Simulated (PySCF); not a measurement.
# 1-chloro-3-methoxypropane: runs on many settings, part 2 of 2

PySCF 2.14.0. Atoms count from 0. The steps go on from the part before.

### Step 4. NMR shieldings: PBE0/aug-cc-pVDZ

Job settings and geometry (Å):

```
{"job": {"kind": "nmr", "xc": "PBE0", "basis": "aug-cc-pVDZ", "pop": false, "scf": {"aux": "def2-qzvpp-jkfit"}}, "charge": 0, "multiplicity": 1}
C      2.277794     0.489869     0.259856
O      0.968713     0.542726    -0.240780
C      0.262927    -0.666003    -0.066786
C     -1.161384    -0.475044    -0.578573
C     -1.930930     0.529906     0.261863
Cl    -2.264467    -0.125358     1.887706
H      2.284747     0.257054     1.332180
H      2.713406     1.473860     0.098897
H      2.875069    -0.266289    -0.265575
H      0.758176    -1.475786    -0.625342
H      0.246865    -0.946956     0.997311
H     -1.676233    -1.436457    -0.580918
H     -1.114781    -0.095709    -1.600940
H     -2.897693     0.763260    -0.183210
H     -1.346624     1.438916     0.397500
```

With the program's defaults for keys left out, this is: GIAO PBE0/aug-cc-pVDZ NMR shielding, non-relativistic, gas phase.

Output:

```text
final grid: 116136 points
cycle   1  E = -692.8073134678  dE =  5.568e-01  |g| = 5.201e-01  |ddm| = 8.189e+00
cycle   2  E = -692.7439421308  dE =  6.337e-02  |g| = 7.849e-01  |ddm| = 1.878e+00
cycle   3  E = -692.8639697490  dE = -1.200e-01  |g| = 7.594e-02  |ddm| = 1.034e+00
cycle   4  E = -692.8650631296  dE = -1.093e-03  |g| = 2.628e-02  |ddm| = 1.762e-01
cycle   5  E = -692.8652270630  dE = -1.639e-04  |g| = 6.200e-03  |ddm| = 6.442e-02
cycle   6  E = -692.8652354649  dE = -8.402e-06  |g| = 1.790e-03  |ddm| = 1.510e-02
cycle   7  E = -692.8652362477  dE = -7.828e-07  |g| = 4.218e-04  |ddm| = 4.045e-03
cycle   8  E = -692.8652362926  dE = -4.487e-08  |g| = 1.029e-04  |ddm| = 1.016e-03
cycle   9  E = -692.8652362954  dE = -2.812e-09  |g| = 2.848e-05  |ddm| = 2.565e-04
cycle  10  E = -692.8652362956  dE = -2.067e-10  |g| = 5.355e-06  |ddm| = 6.977e-05
converged SCF energy = -692.8652362956

GIAO shielding tensors (ppm)
atom      isotropic    diamagn.    paramagn.     s11        s22        s33       span
  0 C      139.572     198.720     -59.148    109.398    112.884    196.433     87.035
  1 O      318.896     364.969     -46.073    285.611    326.265    344.812     59.201
  2 C      129.582     207.047     -77.465     99.436    110.519    178.791     79.355
  3 C      159.671     205.229     -45.558    152.957    158.149    167.906     14.949
  4 C      151.277     225.096     -73.819    119.349    147.793    186.690     67.341
  5 Cl     903.069    1141.281    -238.212    736.193    881.538   1091.477    355.284
  6 H       28.349      24.974       3.375     24.424     26.585     34.037      9.613
  7 H       27.886      31.539      -3.652     23.971     25.409     34.279     10.308
  8 H       28.312      25.591       2.721     24.530     25.985     34.420      9.890
  9 H       28.251      27.325       0.926     24.238     27.819     32.696      8.458
 10 H       27.720      26.675       1.044     23.580     28.429     31.150      7.570
 11 H       29.965      26.072       3.893     25.543     29.006     35.347      9.804
 12 H       29.659      25.365       4.294     25.204     28.079     35.695     10.491
 13 H       28.063      29.035      -0.972     21.502     27.775     34.911     13.409
 14 H       27.677      26.997       0.680     22.991     27.154     32.886      9.895
```

Wall time 28 s (1 thread, shared host).

The references, computed at this level on geometries of the same kind, shield at (ppm): ¹H TMS 31.86, ¹³C TMS 197.4, ¹⁷O H2O 337.2. Their shielding less the atom's gives the shift. The references are single molecules in the gas phase, so shifts against H2O, NH3, PH3, H3PO4 or CFCl3 are not on the usual liquid scales and can be off by tens of ppm. Atoms listed in one row are averaged.

```csv
atoms,environment,σ (ppm),δ (ppm)
C2,sp3 CH2 bonded to O,129.6,67.8
C0,methyl carbon bonded to O,139.6,57.8
C4,sp3 CH2 bonded to Cl,151.3,46.1
C3,sp3 CH2,159.7,37.7
"H13, H14",hydrogen on an sp3 CH2 bonded to Cl,27.87,3.99
"H9, H10",hydrogen on an sp3 CH2 bonded to O,27.99,3.87
"H6, H7, H8",hydrogen on a methyl carbon bonded to O,28.18,3.68
"H11, H12",hydrogen on an sp3 CH2,29.81,2.05
O1,ether oxygen,318.9,18.3
Cl5,chlorine bonded to C,903,–
```

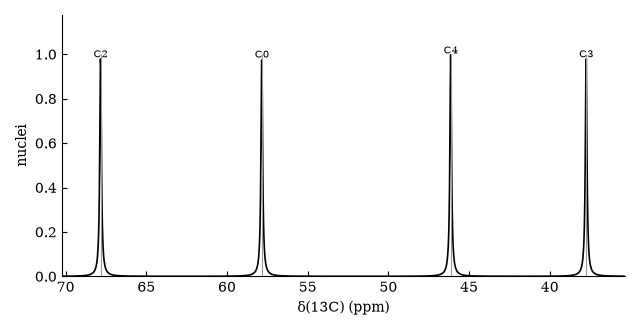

¹³C lines at the computed shifts, without couplings. Lines are broadened to a width of 0.12 ppm (Lorentzian).

### Step 5. NMR shieldings: PBE0/pcSseg-1

Settings changed since step 4:

```diff
@@ -1,2 +1,2 @@
-{"job": {"kind": "nmr", "xc": "PBE0", "basis": "aug-cc-pVDZ", "pop": false, "scf": {"aux": "def2-qzvpp-jkfit"}}, "charge": 0, "multiplicity": 1}
+{"job": {"kind": "nmr", "xc": "PBE0", "basis": "pcSseg-1", "pop": true, "scf": {"damp": 0.3, "conv": 1e-06}}, "charge": 0, "multiplicity": 1}
 C      2.277794     0.489869     0.259856
```

Level: GIAO PBE0/pcSseg-1 NMR shielding, non-relativistic, gas phase.

Output:

```text
damping 0.30 in the first 6 cycles
final grid: 116136 points
cycle   1  E = -692.7232466611  dE =  5.343e-01  |g| = 5.427e-01  |ddm| = 3.197e+00
cycle   2  E = -692.7543571978  dE = -3.111e-02  |g| = 3.977e-01  |ddm| = 7.309e-01
cycle   3  E = -692.7656301044  dE = -1.127e-02  |g| = 3.111e-01  |ddm| = 5.036e-01
cycle   4  E = -692.7717590544  dE = -6.129e-03  |g| = 2.453e-01  |ddm| = 3.789e-01
cycle   5  E = -692.7756259070  dE = -3.867e-03  |g| = 1.959e-01  |ddm| = 3.034e-01
cycle   6  E = -692.7659531509  dE =  9.673e-03  |g| = 3.064e-01  |ddm| = 3.476e-01
cycle   7  E = -692.7442000872  dE =  2.175e-02  |g| = 4.795e-01  |ddm| = 5.130e-01
cycle   8  E = -692.7820379250  dE = -3.784e-02  |g| = 7.391e-03  |ddm| = 2.888e-01
cycle   9  E = -692.7820464438  dE = -8.519e-06  |g| = 3.474e-03  |ddm| = 7.685e-03
cycle  10  E = -692.7820492985  dE = -2.855e-06  |g| = 4.215e-04  |ddm| = 2.796e-03
cycle  11  E = -692.7820493331  dE = -3.463e-08  |g| = 1.972e-04  |ddm| = 6.147e-04
converged SCF energy = -692.7820493331

GIAO shielding tensors (ppm)
atom      isotropic    diamagn.    paramagn.     s11        s22        s33       span
  0 C      125.438     243.091    -117.653     93.974     98.394    183.945     89.972
  1 O      315.148     398.110     -82.961    282.976    316.520    345.950     62.974
  2 C      115.920     246.568    -130.648     85.565     95.579    166.614     81.048
  3 C      148.879     247.403     -98.524    141.817    147.490    157.328     15.511
  4 C      139.647     246.200    -106.553    107.574    136.869    174.499     66.924
  5 Cl     884.649    1146.319    -261.670    697.000    866.098   1090.850    393.849
  6 H       28.365      28.868      -0.503     24.354     26.478     34.262      9.908
  7 H       27.782      28.282      -0.500     23.756     25.144     34.446     10.690
  8 H       28.317      28.405      -0.088     24.460     25.795     34.696     10.236
  9 H       28.329      30.987      -2.658     24.167     27.740     33.078      8.911
 10 H       27.903      30.961      -3.058     23.597     28.745     31.368      7.771
 11 H       30.143      29.860       0.282     25.592     29.036     35.800     10.209
 12 H       29.714      30.599      -0.885     25.201     27.973     35.969     10.768
 13 H       28.130      28.169      -0.040     21.497     27.662     35.230     13.733
 14 H       27.759      29.569      -1.810     22.841     27.258     33.179     10.338
```

Run time: 17 s. Hardware: 1 thread, shared host.

Key values: δ C2 71.0, C0 61.5, C4 47.3, C3 38.0, H13 3.77, H9 3.60 ppm (means over like atoms).

### Step 6. NMR shieldings: PBE0/def2-TZVP

Settings changed since step 5:

```diff
@@ -1,2 +1,2 @@
-{"job": {"kind": "nmr", "xc": "PBE0", "basis": "pcSseg-1", "pop": true, "scf": {"damp": 0.3, "conv": 1e-06}}, "charge": 0, "multiplicity": 1}
+{"job": {"kind": "nmr", "xc": "PBE0", "basis": "def2-TZVP", "pop": false, "gauge": [0, 0, 50], "scf": {"max_cycle": 92}}, "charge": 0, "multiplicity": 1}
 C      2.277794     0.489869     0.259856
```

With the program's defaults for keys left out, this is: common gauge origin PBE0/def2-TZVP NMR shielding, non-relativistic, gas phase.

Output:

```text
final grid: 116136 points
cycle   1  E = -692.8691997837  dE =  5.212e-01  |g| = 5.607e-01  |ddm| = 2.649e+00
cycle   2  E = -692.8019980810  dE =  6.720e-02  |g| = 8.370e-01  |ddm| = 1.325e+00
cycle   3  E = -692.9300340593  dE = -1.280e-01  |g| = 8.181e-02  |ddm| = 9.007e-01
cycle   4  E = -692.9311587552  dE = -1.125e-03  |g| = 3.384e-02  |ddm| = 9.612e-02
cycle   5  E = -692.9313911388  dE = -2.324e-04  |g| = 6.112e-03  |ddm| = 3.073e-02
cycle   6  E = -692.9313981507  dE = -7.012e-06  |g| = 2.312e-03  |ddm| = 5.452e-03
cycle   7  E = -692.9313993211  dE = -1.170e-06  |g| = 5.693e-04  |ddm| = 1.864e-03
cycle   8  E = -692.9313993969  dE = -7.583e-08  |g| = 1.312e-04  |ddm| = 5.573e-04
cycle   9  E = -692.9313994007  dE = -3.728e-09  |g| = 3.820e-05  |ddm| = 1.387e-04
cycle  10  E = -692.9313994010  dE = -3.412e-10  |g| = 7.875e-06  |ddm| = 3.763e-05
converged SCF energy = -692.9313994010

GIAO shielding tensors (ppm)
atom      isotropic    diamagn.    paramagn.     s11        s22        s33       span
  0 C      260.239     881.090    -620.851   -243.179    295.771    728.126    971.305
  1 O      -71.162    -485.347     414.184   -704.066   -265.958    756.537   1460.602
  2 C       79.734     382.936    -303.202   -307.726     78.139    468.789    776.515
  3 C     -390.047   -1555.823    1165.776   -719.899   -663.548    213.306    933.204
  4 C     -573.991    -793.946     219.955  -1098.100   -953.438    329.566   1427.666
  5 Cl     619.118    2874.084   -2254.965    129.231    605.528   1122.595    993.364
  6 H      663.822    3585.661   -2921.839    -16.098    955.573   1051.991   1068.088
  7 H      -57.601    -339.642     282.041   -622.395   -108.463    558.056   1180.451
  8 H     -251.386   -1411.598    1160.211   -760.673   -392.354    398.868   1159.541
  9 H     -361.280   -1915.713    1554.433   -902.888   -570.333    389.382   1292.270
 10 H      574.429    3498.931   -2924.502   -108.826    842.091    990.021   1098.847
 11 H     -365.435   -1242.632     877.197   -923.051   -588.915    415.661   1338.712
 12 H     -850.608   -4336.940    3486.333  -1338.375  -1274.485     61.036   1399.411
 13 H     -624.068   -2177.732    1553.664  -1277.577   -945.408    350.781   1628.358
 14 H     -133.984     138.015    -271.999   -821.047   -230.037    649.133   1470.181
```

Run time: 19 s. Hardware: 1 thread, shared host.

The run ended normally, but its values are not to be used for the molecule: a common gauge origin replaces GIAOs, so the shieldings depend on where the origin lies. Its shieldings differ from those of step 4 (PBE0/aug-cc-pVDZ) by up to 880 ppm (H12).

### Step 7. Run by run: NMR shifts

Shifts (ppm) of some atoms, chosen among heavy atoms and hydrogens apart, means over like atoms, with basis size and wall time:

```csv
run,C2,C0,C4,C3,H9,H11,O1,functions,time
PBE0/aug-cc-pVDZ,67.8,57.8,46.1,37.7,3.87,2.05,18.3,223,28 s
PBE0/pcSseg-1,71.0,61.5,47.3,38.0,3.60,1.79,20.9,154,17 s
```

### Step 8. Summary of results

What follows sums up all 2 parts.

| quantity | value |
| --- | --- |
| lowest singlet (PW91/ANO-RCC-VDZP) | 5.60 eV (221 nm), f = 0.014 |
| brightest single state of those computed | state 4, 6.48 eV, f = 0.015 |
| lowest triplet | 5.50 eV |
| largest coupling of the table (revPBE/Sadlej pVTZ) | ¹J(C,H) C4–H13, 132.8 Hz |
| ¹³C shifts against TMS (PBE0/aug-cc-pVDZ) | 67.8, 57.8, 46.1, 37.7 ppm |
| ¹H shifts against TMS (PBE0/aug-cc-pVDZ, means over atoms taken as alike) | 3.99, 3.87, 3.68, 2.05 ppm |
| ¹⁷O shifts against H2O (PBE0/aug-cc-pVDZ) | 18.3 ppm |
| shieldings of Cl (PBE0/aug-cc-pVDZ) | Cl5 903.1 ppm |
| range of the shift of C0 | 57.8 to 61.5 ppm |
| property runs in this session | 5, of which 0 failed and 1 gave unsound results |

What this shows: Single values in the summary come from the first run of each kind that ended normally (PW91/ANO-RCC-VDZP; revPBE/Sadlej pVTZ; PBE0/aug-cc-pVDZ), which need not be the best level. The lowest singlet, at 5.60 eV, is HOMO→LUMO 1.00 and is weak; of the 6 states computed, the strongest absorption comes from state 4 at 6.48 eV. The lowest triplet lies 0.10 eV below the lowest singlet (triplets in Tamm-Dancoff, singlets in full TDDFT). States above −ε(HOMO) lie where TDDFT describes them poorly and they hang on the basis; the brightest is among them. Of the pairs tabulated at revPBE/Sadlej pVTZ, C4–H13 (mean over like pairs) couples most strongly (132.8 Hz; Fermi contact 132.2 Hz). Couplings across rotatable bonds belong to this one conformer; where others are populated, the observed values are averages, and the simulated multiplets take (2 J gauche + J anti)/3 across rotating chain bonds. At PBE0/aug-cc-pVDZ: Shielding is most anisotropic at Cl5 (span 355 ppm, paramagnetic term -238 ppm). Among the atoms with a shift in every run: In ppm, C0 moves most: its shift spreads over 3.6 ppm, from 57.8 (PBE0/aug-cc-pVDZ) to 61.5 (PBE0/pcSseg-1). Couplings from bases without tight functions are rough.
